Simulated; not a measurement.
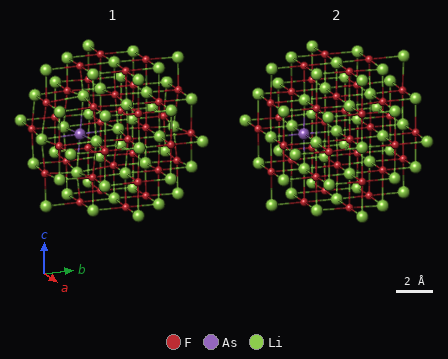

Two geometries of a defect cell of composition F31AsLi32, drawn at one scale. One is the start of a relaxation, the other its converged end. A ball-and-stick model of the atoms within 5.8 Å of the atom that moves most (axes of the cell of the calculation (origin shifted)), seen slightly off an axis.

The calculation used DFT, PBEsol, PAW, plane waves. Settings: plane-wave cutoff 420 eV; k-point mesh 1 × 1 × 1; mesh shifted by (0.25, 0.25, 0.25); collinear spin; atoms relaxed in a fixed cell; force threshold 0.03 eV/Å; at most 80 steps.

Which of the two is the end point?

Structure 1 is the relaxed one. The atoms of the start lie slightly off their symmetric places, so part of the fall in energy undoes that. The energy falls by 3.236 eV per cell of the calculation in 5 geometry steps. Largest force component: 3.7 eV/Å at the start, 0.026 eV/Å at the end. The atom that moves furthest is a Li atom (0.35 Å along [1 2 1]). By element the largest moves are Li 0.35 Å, F 0.18 Å, As 0.02 Å. The cell stays as it was. Near-neighbour distances that change, for instance: F–Li 2.057 → 1.742 Å, As–Li 1.978 → 2.284 Å, F–Li 2.023 → 1.742 Å, As–Li 2.007 → 2.285 Å. Among the angles between lasting bonds that change: Li–F–Li 88.7° → 102.5°, Li–F–Li 89.9° → 102.5°, F–Li–F 179.8° → 167.4°. The run may lie on a higher electronic state than the lowest, so the end point isn't shown to be the ground-state structure.

Limits of the set-up: the periodic images lie only 8.0 Å apart, so the values are limited by the cell's size.

The PBEsol relaxation behind this (64 atoms in its input) took 6.9 s of wall time on one NVIDIA GB200 GPU, with 8 threads of Arm Neoverse V2. The command was `dft run in.yaml --threads 8 --pin off --max-ram 118750MiB --runs-dir r --events-out ev --progress --plain --backend cuda --devices 0, --max-vram 170GiB`. The host was shared with other jobs. The program was a development build.
